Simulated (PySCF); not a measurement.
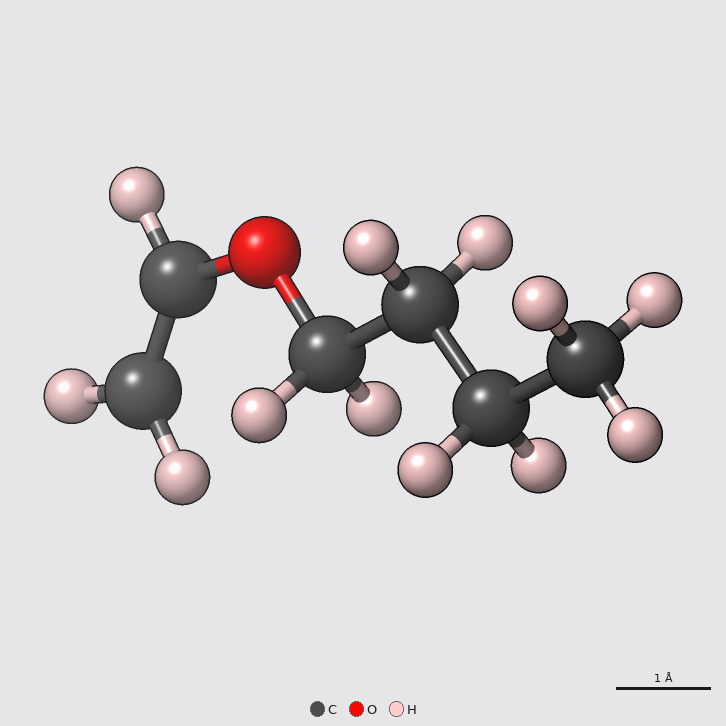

Rendered structure (ball-and-stick style).

Computed geometry: PBE0-D3(BJ)/def2-TZVP optimisation. No frequency run is at hand to confirm it as a minimum.

Describe the molecule.

The molecule is C6H12O. As SMILES it reads `C=COCCCC`. It has no ring. Among its groups: ether, alkene. Coordination: 2 C trigonal planar; 1 O bent; 4 C tetrahedral.

The parts below concern this one geometry. Atoms keep their numbers from picture to picture.

### NMR shielding

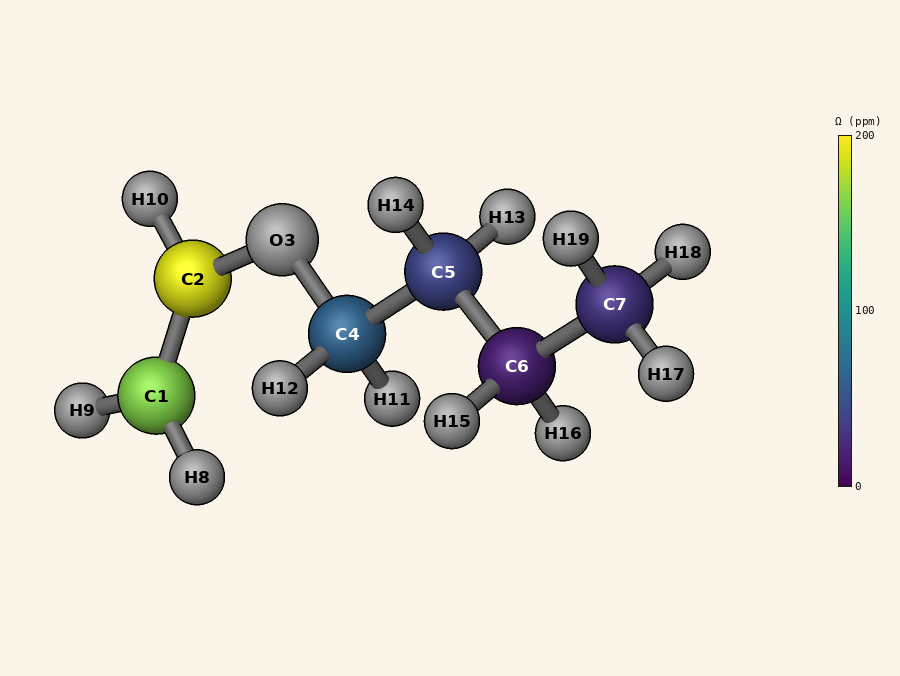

The C atoms are coloured by the span of their shielding tensor. No frequency run is at hand to confirm it as a minimum. Method: GIAO B97-2/pcSseg-2 NMR shielding, non-relativistic, gas phase (PySCF 2.14.0). Principal shieldings σ11 ≤ σ22 ≤ σ33, span Ω = σ33 − σ11, skew κ = 3(σiso − σ22)/Ω.

Which C atom has the most anisotropic shielding?

Answer. C2, with a span of 190 ppm.

Give the shielding tensors of the C atoms.

| atom | σ11 | σ22 | σ33 | σiso | Ω | κ |
| --- | --- | --- | --- | --- | --- | --- |
| C1 | 9.1 | 115.3 | 172.1 | 98.8 | 163.0 | −0.30 |
| C2 | −87.1 | 56.1 | 102.8 | 23.9 | 190.0 | −0.51 |
| C4 | 90.4 | 96.2 | 154.0 | 113.5 | 63.6 | 0.82 |
| C5 | 128.2 | 147.7 | 171.1 | 149.0 | 42.9 | 0.09 |
| C6 | 153.3 | 160.2 | 170.8 | 161.5 | 17.5 | 0.21 |
| C7 | 156.8 | 161.1 | 186.0 | 167.9 | 29.2 | 0.70 |

Shieldings and span in ppm.

### Electronic properties

No frequency run is at hand to confirm it as a minimum. Level of theory: PBE0/pcSseg-2, gas phase (PySCF 2.14.0).

Computed properties:

- dipole moment: 1.11 D
- HOMO energy (Kohn–Sham orbital): −6.68 eV
- LUMO energy (Kohn–Sham orbital): 0.62 eV
- HOMO–LUMO gap: 7.31 eV

### Charges

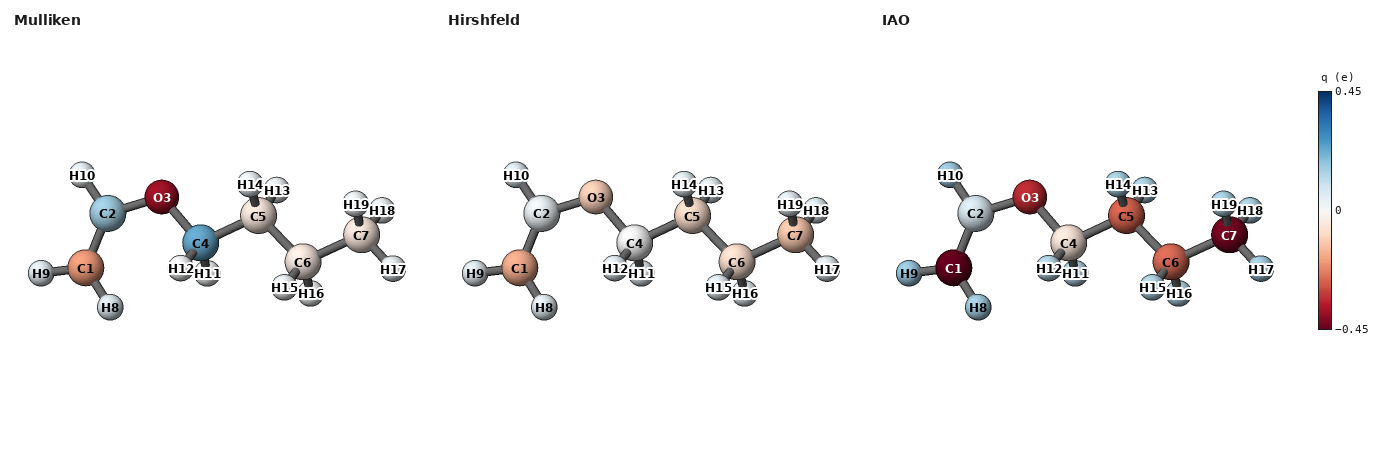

Atomic charges of one calculation by 3 schemes, on one colour scale. No frequency run is at hand to confirm it as a minimum. Computed with PBE0/pcSseg-2 (PySCF 2.14.0).

Which scheme gives the most polar picture (largest mean size of the charges)?

Answer. The IAO charges are the largest in size here, and the Hirshfeld charges the smallest.

On which atom do the schemes disagree most?

Answer. On C7 (from −0.43 to −0.05 e).

List the charges (e), one line for each set of equivalent atoms. Atoms whose distances differ by more than 0.02 Å in this geometry are listed apart.

```csv
atom,Mulliken,Hirshfeld,IAO
C1,−0.19,−0.16,−0.45
C2,0.16,0.02,0.07
O3,−0.38,−0.11,−0.33
C4,0.23,0.00,−0.05
C5,−0.05,−0.08,−0.26
C6,−0.04,−0.07,−0.25
C7,−0.05,−0.12,−0.43
H8,0.05,0.04,0.15
H9,0.04,0.04,0.16
H10,0.04,0.06,0.16
H11,0.01,0.04,0.13
H12,0.01,0.04,0.13
"H13, H14",0.02,0.04,0.14
H15,0.01,0.04,0.13
H16,0.01,0.04,0.13
H17,0.04,0.04,0.15
"H18, H19",0.02,0.04,0.14
```

Mulliken values depend strongly on the basis set and can even reverse the polarity of a bond.

Wall time of the runs with 19 atoms in the input: B97-2/pcSseg-2 NMR shielding, 2.9 min; PBE0/pcSseg-2 NMR shielding, 3.2 min; PBE0-D3(BJ)/def2-TZVP geometry optimisation, 18 min. They ran on 2 threads of Intel Xeon at 2.5 GHz. Each time covers all that its run computed. The hosts were shared with other jobs.
